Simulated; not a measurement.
# Complex band structure of LiAlF₄

LiAlF₄ (space group P4/mmm, No. 123), a = 3.514 Å and c = 5.955 Å. The states were computed for this cell by LDA. Shown are waves along the normal of the (001) plane, without any component across it: on the right those that travel, on the left how fast the others decay. Energies count from the highest filled level.

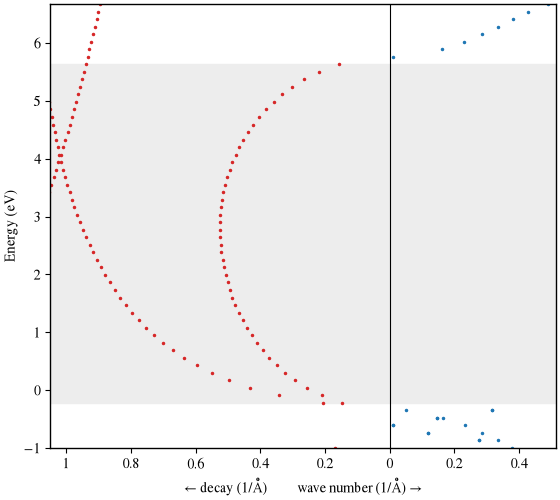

In the shaded range no wave travels along this direction; there every state dies off. The slowest one falls off by a factor e over 1.9 Å where it decays the fastest, 3.0 eV above the lower edge of that range. The chance to tunnel goes with the square of the amplitude: a layer 1.5 nm thick passes of the order of exp(−2 × 0.52 × 15) = 1 × 10⁻⁷ of the waves at that energy. LDA makes the gap too small as a rule, and with it the decay. The run says nothing on whether this crystal structure is the stable one.

Measured cost: 9.3 s on 2 threads of Intel Xeon Platinum 8488C (Sapphire Rapids), shared host (SCF and transmission, LDA, LiAlF4, 6 atoms, k-mesh 6×6×4, cutoff 420 eV).
